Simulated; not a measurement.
Run report: C₂H₂BFO, geometry relaxation

The run: geometry relaxation of C₂H₂BFO. Method and program: RKS B3LYP-D4/def2-SVP.

It belongs to a series of runs on one base structure; here: end point B relaxed. Figures and captions count atoms from 1; the log counts them from 0 in places.

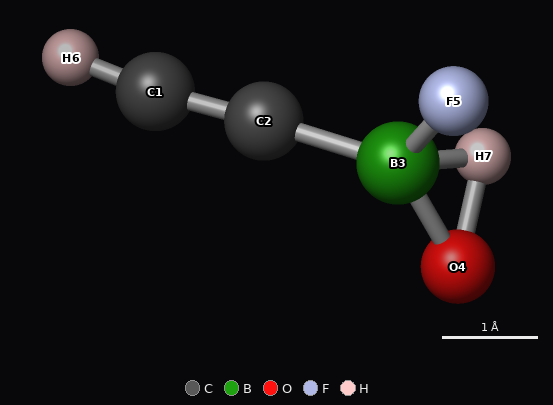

Fig. 1: The starting structure (ball-and-stick view, seen at a tilt; atoms are numbered from 1 in the order of the input). Bond lengths as drawn: B–C 1.56 Å, B–F 1.44 Å, B–H 1.17 Å, B–O 1.40 Å, C–C 1.24 Å, C–H 1.02 Å and H–O 1.20 Å.

Summary

```tsv
quantity	value
outcome	converged
total energy	−7542.7768 eV
mean-field energy	−7542.6054 eV
largest force (length of the vector) at the end	0.002 eV/Å
hardware	1 thread of AMD EPYC (Zen 3), 189 GiB of memory available, shared host
wall time	61 s
peak memory	0.16 GiB
```

Input
```yaml
crystal:
  periodic: [false, false, false]
  atoms:
    - { symbol: C, position_ang: [0.6735, -0.1961, 1.831] }
    - { symbol: C, position_ang: [0.1977, 0.0861, 0.7158] }
    - { symbol: B, position_ang: [-0.3706, 0.396, -0.7007] }
    - { symbol: O, position_ang: [-0.9585, -0.6316, -1.4484] }
    - { symbol: F, position_ang: [-0.1832, 1.7105, -1.2631] }
    - { symbol: H, position_ang: [0.9969, -0.3463, 2.7859] }
    - { symbol: H, position_ang: [-1.51899, 0.25752, -0.87658] }
basis:
  gaussian: { orbitals: def2-SVP }
hamiltonian:
  xc: b3lyp
  dispersion: d4
relax:
  f_tol: 0.02
  max_steps: 50
```

Run as:
```bash
dft run input.yaml --threads 1 --pin off --max-ram 2048MiB --backend cpu --events-out ev --progress --plain --runs-dir out
```

Log
```
The last accepted step is kept in [file] (removed where the run ends without a failure and the disk answers)
Engine: dft, x86_64-unknown-linux-gnu
Functional definition: B3LYP
  parameter a0 = 0.2
  parameter ax = 0.72
  parameter ac = 0.81
  exchange = (1 - a0 - ax)*slater_x + ax*b88_x + a0*exact_x
  correlation = (1 - ac)*vwn_rpa_c + ac*lyp_c
881 factors; integrals over basis functions are off by at most 2.9e-4 eV
mean field evaluation 1: about -7533.9177 eV, gradient 4.8e1 eV
mean field evaluation 2: about -7529.7878 eV, gradient 6.8e1 eV
mean field evaluation 4: about -7538.8784 eV, gradient 3.7e0 eV
mean field evaluation 8: about -7538.9469 eV, gradient 4.0e-1 eV
mean field evaluation 16: about -7538.9472 eV, gradient 1.2e-5 eV
mean field -7538.94722603 eV, -277.0512004747 hartree, gradient 1.2e-5 eV, S^2 0.000000; 0 other end points of the search recorded, 0 dependent functions left out
the calculation of the forces begins
reference -7538.94742927 eV, -277.0512079437 hartree; 18, 18 occupied and 62, 62 virtual orbitals, 881 factors
relax step   1: F+E_penalty+E_count = -7539.11562771 eV  Δ(F+E_penalty+E_count) = +0.000e0 eV  max|allowed force component| = 6.720e0 eV/Å  Δτ_max = 0.0000 Å  (28 SCF iters, accepted)
these checks for a lower state are left out or cut short: starts, cluster_reference, orbital_swaps, neighbouring_geometries, increment
881 factors; integrals over basis functions are off by at most 3.2e-4 eV
mean field -7540.36605789 eV, -277.1033415838 hartree, gradient 1.3e-5 eV, S^2 0.000000; 0 other end points of the search recorded, 0 dependent functions left out
[... from here on the field's lines of each further geometry are left out, up to the last ...]
relax step   2: F+E_penalty+E_count = -7540.53542550 eV  Δ(F+E_penalty+E_count) = -1.420e0 eV  max|allowed force component| = 3.521e0 eV/Å  Δτ_max = 0.1162 Å  (33 SCF iters, accepted)
relax step   3: F+E_penalty+E_count = -7541.52970428 eV  Δ(F+E_penalty+E_count) = -9.943e-1 eV  max|allowed force component| = 4.155e0 eV/Å  Δτ_max = 0.1948 Å  (37 SCF iters, accepted)
relax step   4: F+E_penalty+E_count = -7542.04087217 eV  Δ(F+E_penalty+E_count) = -5.112e-1 eV  max|allowed force component| = 1.227e0 eV/Å  Δτ_max = 0.1999 Å  (31 SCF iters, accepted)
relax step   5: F+E_penalty+E_count = -7542.34776091 eV  Δ(F+E_penalty+E_count) = -3.069e-1 eV  max|allowed force component| = 5.861e-1 eV/Å  Δτ_max = 0.2000 Å  (32 SCF iters, accepted)
relax step   6: F+E_penalty+E_count = -7542.51189371 eV  Δ(F+E_penalty+E_count) = -1.641e-1 eV  max|allowed force component| = 8.598e-1 eV/Å  Δτ_max = 0.2000 Å  (32 SCF iters, accepted)
relax step   7: F+E_penalty+E_count = -7542.66090676 eV  Δ(F+E_penalty+E_count) = -1.490e-1 eV  max|allowed force component| = 7.283e-1 eV/Å  Δτ_max = 0.2000 Å  (31 SCF iters, accepted)
relax step   8: F+E_penalty+E_count = -7542.69433006 eV  Δ(F+E_penalty+E_count) = -3.342e-2 eV  max|allowed force component| = 7.769e-1 eV/Å  Δτ_max = 0.0865 Å  (31 SCF iters, accepted)
relax step   9: F+E_penalty+E_count = -7542.61716538 eV  Δ(F+E_penalty+E_count) = +7.716e-2 eV  max|allowed force component| = 2.496e0 eV/Å  Δτ_max = 0.1941 Å  (30 SCF iters, rejected (line search))
relax step  10: F+E_penalty+E_count = -7542.75502328 eV  Δ(F+E_penalty+E_count) = -6.069e-2 eV  max|allowed force component| = 3.835e-1 eV/Å  Δτ_max = 0.0969 Å  (31 SCF iters, accepted)
relax step  11: F+E_penalty+E_count = -7542.77575422 eV  Δ(F+E_penalty+E_count) = -2.073e-2 eV  max|allowed force component| = 6.104e-2 eV/Å  Δτ_max = 0.0997 Å  (30 SCF iters, accepted)
relax step  12: F+E_penalty+E_count = -7542.77660620 eV  Δ(F+E_penalty+E_count) = -8.520e-4 eV  max|allowed force component| = 2.723e-2 eV/Å  Δτ_max = 0.0215 Å  (32 SCF iters, accepted)
the calculation of the forces begins
reference -7542.60538042 eV, -277.1856351690 hartree; 18, 18 occupied and 62, 62 virtual orbitals, 881 factors
relax step  13: F+E_penalty+E_count = -7542.77664259 eV  Δ(F+E_penalty+E_count) = -3.638e-5 eV  max|allowed force component| = 1.162e-3 eV/Å  Δτ_max = 0.0025 Å  (24 SCF iters, accepted)
```

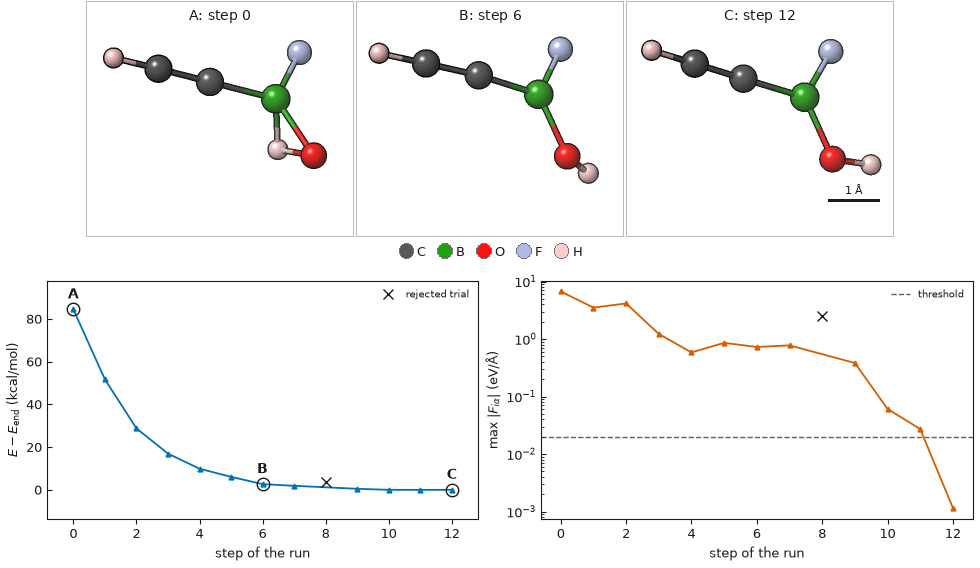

Fig. 2: Frames of the relaxation (ball-and-stick view, seen at a tilt) above the curves, on which the letters mark them (the first geometry is step 0 here and step 1 in the log).

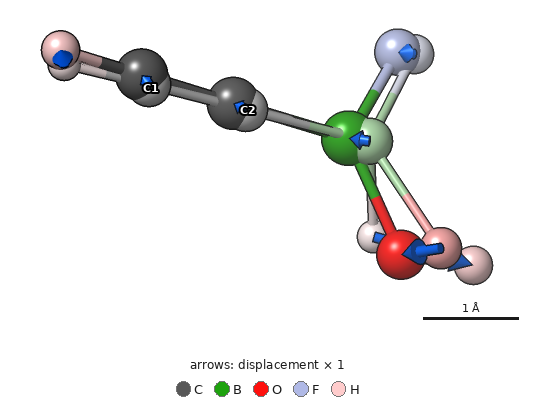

Fig. 3: Start (faint) and end (solid) with the displacements as blue arrows, at true length (ball-and-stick view, seen at a tilt). The two geometries are laid on each other by the best rigid fit. After 12 geometry steps the energy has fallen by 84.4 kcal/mol. Largest force component: 6.7 eV/Å at the start, 0.0012 eV/Å at the end. The line search rejected the trial step at point 8 (counted from 0) and went back. H7 moves most after the best rigid fit: 1.09 Å. Largest moves by element: H 1.09 Å, O 0.54 Å, B 0.23 Å, F 0.21 Å, C 0.15 Å. Among the contacts that change: B3–H7 1.170 → 1.942 Å, O4–H7 1.197 → 0.968 Å, B3–F5 1.442 → 1.338 Å, C1–H6 1.019 → 1.075 Å. Bonds break: B3–H7 (1.17 → 1.94 Å). Among the angles that change: B3–O4–H7 52.9° → 112.9°, C2–C1–H6 173.7° → 179.9°. (Atoms are counted from 1 in the order of the input.)

```
881 factors; integrals over basis functions are off by at most 6.1e-4 eV
mean field -7542.60517579 eV, -277.1856276487 hartree, gradient 1.6e-5 eV, S^2 0.000000; 1 other end points of the search recorded, 0 dependent functions left out
the calculation of the forces begins
reference -7542.60538042 eV, -277.1856351690 hartree; 18, 18 occupied and 62, 62 virtual orbitals, 881 factors
Total energy: -7542.77684722 eV, -277.1919364577 hartree
Atom 0 at     0.801640    -0.144764     1.896464 Å, force    -0.000410     0.000203    -0.000708 eV/Å
Atom 1 at     0.263905     0.121939     0.839380 Å, force     0.000963     0.000687     0.001162 eV/Å
Atom 2 at    -0.408784     0.467138    -0.493878 Å, force    -0.000457    -0.000074    -0.000408 eV/Å
Atom 3 at    -1.337148    -0.351973    -1.026716 Å, force    -0.000364    -0.000127    -0.000243 eV/Å
Atom 4 at    -0.071041     1.592609    -1.134701 Å, force     0.000160    -0.000535     0.000628 eV/Å
Atom 5 at     1.276526    -0.381381     2.831233 Å, force    -0.000585    -0.000099    -0.001153 eV/Å
Atom 6 at    -1.688289    -0.027447    -1.867862 Å, force     0.000694    -0.000056     0.000721 eV/Å
Dipole moment:    -0.083603    -0.049413    -0.072300 e Å
```

Trajectory as extended XYZ (Å, eV, eV/Å), 13 frames, from step=1 to step=13
```
7
Properties=species:S:1:pos:R:3:forces:R:3 step=1 energy=-7539.11563
C     0.6735   -0.1961    1.8310   -2.1569   1.2505  -4.7959
C     0.1977    0.0861    0.7158    0.8180  -0.1671   1.7342
B    -0.3706    0.3960   -0.7007    6.7202   1.2727  -0.4338
O    -0.9585   -0.6316   -1.4484   -1.0158   4.4277   2.4879
F    -0.1832    1.7105   -1.2631   -0.4690  -2.7284   1.1961
H     0.9969   -0.3463    2.7859    0.9796  -0.5383   2.4000
H    -1.5190    0.2575   -0.8766   -4.8761  -3.5171  -2.5886
7
Properties=species:S:1:pos:R:3:forces:R:3 step=2 energy=-7540.53543
C     0.6623   -0.1703    1.8042   -0.3244   0.2651  -0.2750
C     0.2415    0.0896    0.6928    0.3321  -0.1110  -0.4031
B    -0.2649    0.3612   -0.7342    2.6245   1.2158  -0.3393
O    -1.0150   -0.5598   -1.4537   -0.5924   3.5208   2.4982
F    -0.1882    1.6787   -1.1902    0.1563  -1.7858   0.4476
H     0.9766   -0.3277    2.8098    0.2101  -0.1627   0.3462
H    -1.5756    0.2045   -0.8849   -2.4063  -2.9423  -2.2748
7
Properties=species:S:1:pos:R:3:forces:R:3 step=3 energy=-7541.52970
C     0.6702   -0.1550    1.7998    0.4381  -0.2139   1.8116
C     0.2878    0.1078    0.6878    0.2734  -0.0784  -1.0808
B    -0.2082    0.3858   -0.7209    0.5715   0.5642  -0.0056
O    -1.0560   -0.4570   -1.3968    2.5044  -0.9727  -0.3920
F    -0.1458    1.6477   -1.1672    0.4767  -0.0767  -0.0386
H     0.9777   -0.3375    2.8296   -0.1090   0.0252  -0.5675
H    -1.6889    0.0843   -0.9883   -4.1550   0.7522   0.2730
7
Properties=species:S:1:pos:R:3:forces:R:3 step=4 energy=-7542.04087
C     0.7033   -0.1527    1.8171    0.2701  -0.1596   1.2266
C     0.3347    0.1467    0.7076    0.2455   0.0107  -0.4562
B    -0.2349    0.4308   -0.6608    0.5434  -0.1778  -0.1264
O    -1.0230   -0.4762   -1.3052   -0.1385   0.4032   0.5664
F    -0.1242    1.6368   -1.1984    0.2146   0.5293  -0.0429
H     0.9888   -0.3842    2.8324    0.0377  -0.0024  -0.2121
H    -1.8078    0.0750   -1.1488   -1.1728  -0.6035  -0.9554
7
Properties=species:S:1:pos:R:3:forces:R:3 step=5 energy=-7542.34776
C     0.7371   -0.1515    1.8453   -0.0118   0.0758   0.0600
C     0.4169    0.1327    0.7064    0.3121  -0.2080   0.0740
B    -0.2084    0.4410   -0.6487   -0.5297   0.2626  -0.1745
O    -1.0610   -0.4378   -1.2503   -0.4947   0.2877   0.5439
F    -0.1007    1.6625   -1.1837    0.2339  -0.0030   0.1587
H     0.9844   -0.3817    2.8673    0.0782  -0.0074  -0.0759
H    -1.9314    0.0109   -1.2923    0.4120  -0.4077  -0.5861
7
Properties=species:S:1:pos:R:3:forces:R:3 step=6 energy=-7542.51189
C     0.7734   -0.1537    1.8643   -0.0834   0.0990  -0.4108
C     0.4466    0.0728    0.7101   -0.0653   0.0047   0.2784
B    -0.2641    0.4540   -0.6015    0.0101  -0.3044  -0.1216
O    -1.1189   -0.4181   -1.2009   -0.7631   0.3917   0.4122
F    -0.0726    1.6632   -1.1296   -0.0617   0.1253   0.0937
H     1.0352   -0.3361    2.8906    0.1034  -0.0478  -0.0228
H    -1.9628   -0.0060   -1.4891    0.8598  -0.2685  -0.2291
7
Properties=species:S:1:pos:R:3:forces:R:3 step=7 energy=-7542.66091
C     0.7895   -0.1466    1.8811   -0.0209   0.0190  -0.1634
C     0.3775    0.0703    0.7556   -0.0088  -0.0256   0.1676
B    -0.3172    0.4449   -0.5619    0.0162  -0.1171  -0.0398
O    -1.1971   -0.4121   -1.1338   -0.5628   0.4523   0.0548
F    -0.0610    1.6426   -1.1009   -0.1924  -0.0729  -0.0281
H     1.1412   -0.3300    2.8811    0.0404  -0.0240  -0.0581
H    -1.8962    0.0070   -1.6772    0.7283  -0.2316   0.0670
7
Properties=species:S:1:pos:R:3:forces:R:3 step=8 energy=-7542.69433
C     0.7998   -0.1480    1.8954    0.0190  -0.0036  -0.0507
C     0.3632    0.0694    0.7807   -0.0064   0.0151   0.0807
B    -0.3294    0.4333   -0.5355   -0.3315  -0.0446  -0.4432
O    -1.2233   -0.3973   -1.1193   -0.6371   0.1335   0.0214
F    -0.1037    1.6112   -1.1241    0.1585   0.2299   0.1642
H     1.1770   -0.3335    2.8863    0.0206  -0.0177  -0.0727
H    -1.8469    0.0410   -1.7396    0.7769  -0.3127   0.3002
7
Properties=species:S:1:pos:R:3:forces:R:3 step=9 energy=-7542.61716 accepted=F
C     0.8114   -0.1451    1.8920   -0.0702   0.0241  -0.1997
C     0.3011    0.0973    0.8110   -0.0401   0.0233   0.6171
B    -0.4265    0.4704   -0.4839    0.7143  -0.1272  -0.2738
O    -1.3143   -0.3928   -1.0215   -1.3244   1.5235  -2.4959
F    -0.0570    1.6040   -1.1123   -0.4599  -0.2939   0.0892
H     1.2572   -0.3585    2.8518   -0.0394   0.0166  -0.1861
H    -1.7352    0.0008   -1.8932    1.2196  -1.1664   2.4491
7
Properties=species:S:1:pos:R:3:forces:R:3 step=10 energy=-7542.75502
C     0.7991   -0.1483    1.8932    0.0239   0.0068  -0.0317
C     0.3296    0.1009    0.7995   -0.0252   0.0131   0.0266
B    -0.3625    0.4533   -0.5230   -0.0154  -0.0409   0.0195
O    -1.2721   -0.3840   -1.0571   -0.3835   0.1029  -0.1837
F    -0.0935    1.6088   -1.1369    0.0493   0.1188   0.0106
H     1.2100   -0.3643    2.8630    0.0195  -0.0097  -0.0282
H    -1.7736    0.0097   -1.7948    0.3314  -0.1910   0.1869
7
Properties=species:S:1:pos:R:3:forces:R:3 step=11 energy=-7542.77575
C     0.8033   -0.1443    1.8957   -0.0104  -0.0016  -0.0267
C     0.2756    0.1096    0.8302    0.0178  -0.0077   0.0543
B    -0.4014    0.4579   -0.4987   -0.0610  -0.0425  -0.0007
O    -1.3310   -0.3597   -1.0347    0.0132   0.0569  -0.0058
F    -0.0766    1.5921   -1.1285    0.0178   0.0397  -0.0280
H     1.2669   -0.3692    2.8389    0.0076  -0.0050  -0.0023
H    -1.7000   -0.0103   -1.8590    0.0151  -0.0397   0.0092
7
Properties=species:S:1:pos:R:3:forces:R:3 step=12 energy=-7542.77661
C     0.8017   -0.1450    1.8964    0.0009  -0.0011   0.0012
C     0.2647    0.1200    0.8386    0.0007   0.0059  -0.0006
B    -0.4080    0.4666   -0.4942    0.0059   0.0272  -0.0167
O    -1.3363   -0.3517   -1.0276   -0.0086  -0.0110   0.0008
F    -0.0703    1.5938   -1.1337   -0.0073  -0.0254   0.0136
H     1.2759   -0.3799    2.8320    0.0002  -0.0017  -0.0003
H    -1.6908   -0.0278   -1.8676    0.0082   0.0060   0.0020
7
Properties=species:S:1:pos:R:3:forces:R:3 step=13 energy=-7542.77664
C     0.8016   -0.1448    1.8965   -0.0004   0.0002  -0.0007
C     0.2639    0.1219    0.8394    0.0010   0.0007   0.0012
B    -0.4088    0.4671   -0.4939   -0.0005  -0.0001  -0.0004
O    -1.3371   -0.3520   -1.0267   -0.0004  -0.0001  -0.0002
F    -0.0710    1.5926   -1.1347    0.0002  -0.0005   0.0006
H     1.2765   -0.3814    2.8312   -0.0006  -0.0001  -0.0012
H    -1.6883   -0.0274   -1.8679    0.0007  -0.0001   0.0007
```
